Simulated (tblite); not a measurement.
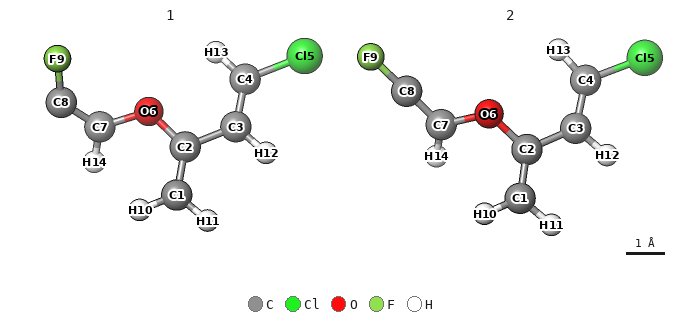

Two geometries of C6H5ClFO (multiplicity 2), drawn at one scale. One is the start of a relaxation, the other its converged end. Style: ball-and-stick. Shown face on.

Theory: GFN2-xTB geometry optimisation, gas phase (tblite 0.8.0). 

Which geometry has the lower energy?

Structure 1 is the relaxed one. F9 moves most after the best rigid fit: 0.84 Å. By element the largest moves are F 0.84 Å, O 0.42 Å, C 0.34 Å, H 0.32 Å, Cl 0.17 Å. Some distances before and after: C2–O6 1.392 → 1.366 Å, C8–F9 1.343 → 1.318 Å, C1–H11 1.096 → 1.073 Å, C3–H12 1.100 → 1.079 Å. Bond angles that change, for instance: C7–C8–F9 179.3° → 132.0°, O6–C7–C8 117.2° → 123.2°, C8–C7–H14 124.0° → 120.1°. Among other motions, groups turn about O6–C7 by about 25°, C2–O6 by about 25°. Over 93 geometry steps the energy falls by 52.0 kJ/mol. Cost: 0.68 s on 1 thread of Arm Neoverse V1 (shared host).
